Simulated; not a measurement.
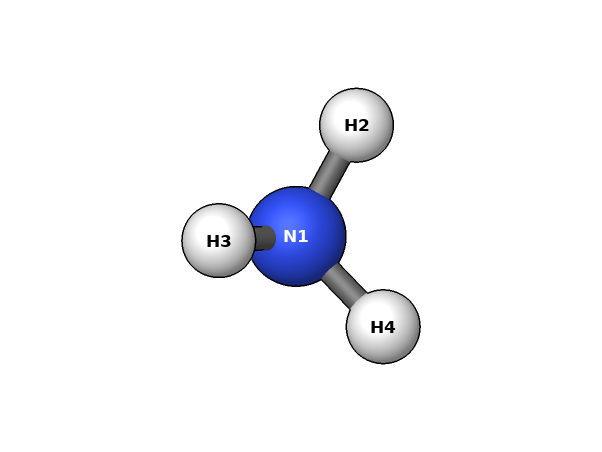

The questions are on Mulliken charges. The computed structure is the end point of a PBE0-D4/def2-TZVP optimisation. Method: RKS PBE0-D4/def2-TZVP.

List the Mulliken charges.

```tsv
atom	value (e)
N1	−0.70
H2	0.23
H3	0.23
H4	0.23
```

Mulliken values depend strongly on the basis set and can even reverse the polarity of a bond.

Run time: the PBE0-D4/def2-TZVP relaxation behind this (4 atoms in its input) needed 2.4 s (wall time) on 4 threads of Intel Xeon at 2.5 GHz. The host was shared, so the time is rough. The program was a development build.
